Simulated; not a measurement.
## Frequency calculation, with input and output: SiH2O2F2

SiH2O2F2, computed with MP2/6-31G*, RHF.

The geometry was optimised with MP2/6-31G*. Figures and captions count atoms from 1; the log counts them from 0 in places.

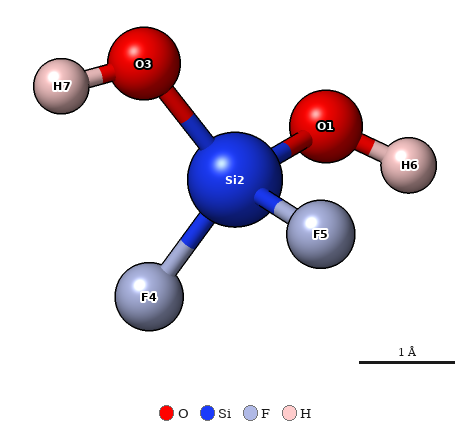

Fig. 1: The input geometry (ball-and-stick view, seen at a tilt; atoms are numbered from 1 in the order of the input). Bond lengths as drawn: F–Si 1.60 Å, H–O 0.97 Å and O–Si 1.63 Å.

Summary

- outcome: converged
- total energy: −639.703970 hartree
- SCF energy: −638.919236 hartree
- MP2 energy: −639.703970 hartree
- correlation energy: −0.784734 hartree
- basis functions: 83
- largest force: 0.001 eV/Å
- SCF solution under orbital rotations: stable
- zero-point energy: 0.034882 hartree
- wavenumbers, lowest and highest: 160 and 3851 cm⁻¹
- hardware: 1 thread of Arm Neoverse V1, 24 GiB of memory available, shared host
- wall time: 1.7 min
- peak memory: 0.16 GiB

The input
```yaml
crystal:
  periodic: [false, false, false]
  atoms:
    - {symbol: O, position_ang: [-1.148897, 0.428630, 0.904657]}
    - {symbol: Si, position_ang: [-0.011059, -0.018117, -0.176467]}
    - {symbol: O, position_ang: [1.349392, -0.370414, 0.653079]}
    - {symbol: F, position_ang: [-0.449462, -1.291379, -1.046633]}
    - {symbol: F, position_ang: [0.201622, 1.159378, -1.243639]}
    - {symbol: H, position_ang: [-1.817334, 1.059868, 0.598609]}
    - {symbol: H, position_ang: [1.936938, -1.035966, 0.264795]}
basis:
  gaussian: {orbitals: "6-31G*"}
correlation: {method: mp2}
phonons: {temperatures: {t_min: 298.15, t_max: 298.15, t_step: 1}}
```

Launch command:
```bash
dft run job.yaml --threads 1 --pin off --max-ram 3480MiB --events-out events.jsonl --progress --plain --runs-dir runs
```

The program's output
```
Functional definition: HF
  name "HF"
  exchange = exact_x
  correlation = 0
these checks for a lower state are left out or cut short: cluster_reference
780 factors; integrals over basis functions are off by at most 3.1e-4 eV
mean field evaluation 1: about -17381.9058 eV, gradient 4.9e1 eV
mean field evaluation 2: about -17381.9560 eV, gradient 4.9e1 eV
mean field evaluation 4: about -17385.8584 eV, gradient 2.4e0 eV
mean field evaluation 8: about -17385.8780 eV, gradient 1.9e-1 eV
mean field -17385.87810482 eV, -638.9192357807 hartree, gradient 4.5e-6 eV, S^2 0.000000; 0 other end points of the search recorded, 0 dependent functions left out
9 core orbitals not correlated: weight in the atoms' cores, before any rotation towards them, 1.000 or more for the frozen orbitals, at most 0.000 for the correlated occupied ones
reference -17385.87810482 eV, -638.9192357807 hartree; 16, 16 occupied and 58, 58 virtual orbitals, 780 factors
second order -21.35371000 eV of doubles, -0.00000000 eV of singles
the calculation of the forces begins
these checks for a lower state are left out or cut short: starts, cluster_reference, orbital_swaps, neighbouring_geometries, increment
780 factors; integrals over basis functions are off by at most 3.1e-4 eV
mean field evaluation 16: about -17385.8773 eV, gradient 1.4e-1 eV
mean field -17385.87735844 eV, -638.9192083517 hartree, gradient 1.4e-6 eV, S^2 0.000000; 0 other end points of the search recorded, 0 dependent functions left out
[... from here on the field's lines of each further geometry are left out, up to the last ...]
9 core orbitals not correlated: weight in the atoms' cores, before any rotation towards them, 1.000 or more for the frozen orbitals, at most 0.000 for the correlated occupied ones
reference -17385.87935379 eV, -638.9192816794 hartree; 16, 16 occupied and 58, 58 virtual orbitals, 780 factors
second order -21.35243335 eV of doubles, -0.00000000 eV of singles
the calculation of the forces begins
these checks for a lower state are left out or cut short: starts, cluster_reference, orbital_swaps, neighbouring_geometries, increment
780 factors; integrals over basis functions are off by at most 3.1e-4 eV
mean field -17385.87679282 eV, -638.9191875657 hartree, gradient 2.5e-6 eV, S^2 0.000000; 0 other end points of the search recorded, 0 dependent functions left out
9 core orbitals not correlated: weight in the atoms' cores, before any rotation towards them, 1.000 or more for the frozen orbitals, at most 0.000 for the correlated occupied ones
reference -17385.87679282 eV, -638.9191875657 hartree; 16, 16 occupied and 58, 58 virtual orbitals, 780 factors
second order -21.35499351 eV of doubles, -0.00000000 eV of singles
the calculation of the forces begins
Total energy: -17407.23181482 eV, -639.7039701491 hartree
Atom 0 at    -1.148897     0.428630     0.904657 Å, force     0.000476     0.000482    -0.000450 eV/Å
Atom 1 at    -0.011059    -0.018117    -0.176467 Å, force    -0.000012     0.000018     0.000001 eV/Å
Atom 2 at     1.349392    -0.370414     0.653079 Å, force    -0.000564    -0.000510    -0.000277 eV/Å
Atom 3 at    -0.449462    -1.291379    -1.046633 Å, force     0.000466     0.000194     0.000140 eV/Å
Atom 4 at     0.201622     1.159378    -1.243639 Å, force    -0.000414    -0.000186     0.000270 eV/Å
Atom 5 at    -1.817334     1.059868     0.598609 Å, force    -0.000190    -0.000064     0.000188 eV/Å
Atom 6 at     1.936938    -1.035966     0.264795 Å, force     0.000240     0.000067     0.000129 eV/Å
Dipole moment:    -0.013143    -0.005575    -0.112836 e Å
Vibrations: 160.07 189.88 249.90 324.73 363.33 373.42 388.03 778.58 835.21 889.02 980.27 1015.62 1062.73 3850.20 3850.55 cm⁻¹, zero-point energy 0.949194 eV
Checks for a lower state left out: cluster_reference
```

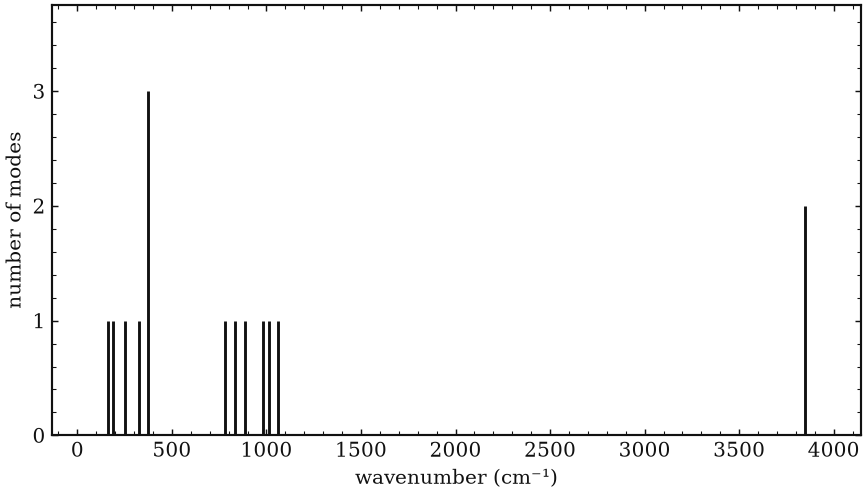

Fig. 2: Harmonic vibrational wavenumbers from the force constants; neighbouring modes closer than 17 cm⁻¹ are counted in one stick. 15 modes from 160 to 3851 cm⁻¹, none imaginary.
